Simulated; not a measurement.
```json
{"atom": "N", "x (Å)": "1.5334", "y (Å)": "-1.3570", "z (Å)": "-1.5526"}
{"atom": "Si", "x (Å)": "0.7139", "y (Å)": "-1.2066", "z (Å)": "-0.0556"}
{"atom": "N", "x (Å)": "-0.4835", "y (Å)": "0.0326", "z (Å)": "-0.0403"}
{"atom": "C", "x (Å)": "-0.7404", "y (Å)": "0.9414", "z (Å)": "0.7661"}
{"atom": "N", "x (Å)": "-1.6723", "y (Å)": "1.9111", "z (Å)": "0.6414"}
{"atom": "F", "x (Å)": "-0.0772", "y (Å)": "1.1301", "z (Å)": "1.9383"}
{"atom": "H", "x (Å)": "1.0226", "y (Å)": "-1.6154", "z (Å)": "-2.3818"}
{"atom": "H", "x (Å)": "2.2738", "y (Å)": "-0.7120", "z (Å)": "-1.7769"}
{"atom": "H", "x (Å)": "1.7674", "y (Å)": "-0.9778", "z (Å)": "0.9680"}
{"atom": "H", "x (Å)": "-0.0082", "y (Å)": "-2.4796", "z (Å)": "0.1907"}
{"atom": "H", "x (Å)": "-1.9178", "y (Å)": "2.4638", "z (Å)": "1.4418"}
{"atom": "H", "x (Å)": "-2.3350", "y (Å)": "1.8141", "z (Å)": "-0.1053"}
```

Geometry: PBE0-D4/def2-TZVP.

All numbers below come from an electronic-structure code, RKS PBE0-D4/def2-TZVPP.

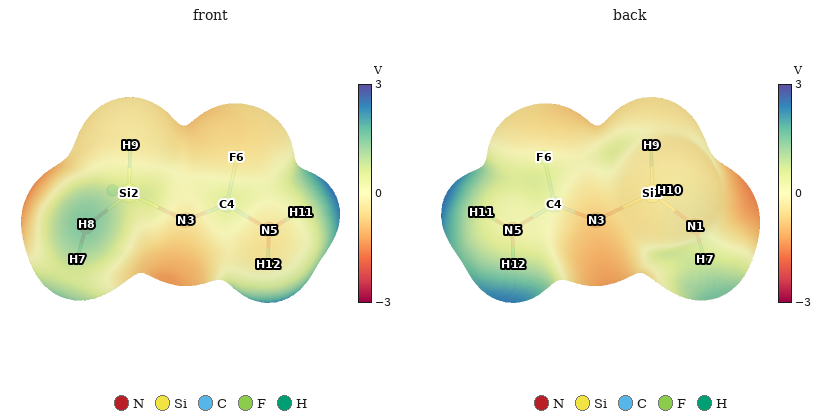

CH6FN3Si (SMILES N[SiH2]N=C(N)F). The molecular electrostatic potential painted on the density surface at 0.002 e/bohr³, seen from the front and from behind; red is negative and blue positive.

Question: Where is the surface potential most negative and most positive?

Answer: The most negative region (about −1.5 V) lies over N1, the most positive (about +2.5 V) over H11 and H12. N1 is a likely acceptor of a hydrogen bond.

Timing: the PBE0-D4/def2-TZVPP single point behind this (12 atoms in its input) needed 1.5 s of wall time on 4 threads of AMD EPYC 9R45. The command was `dft run in.yaml --threads 4 --pin off --events-out ev --progress --plain --max-ram 10444MiB`. The host was shared, and the program was a development build.
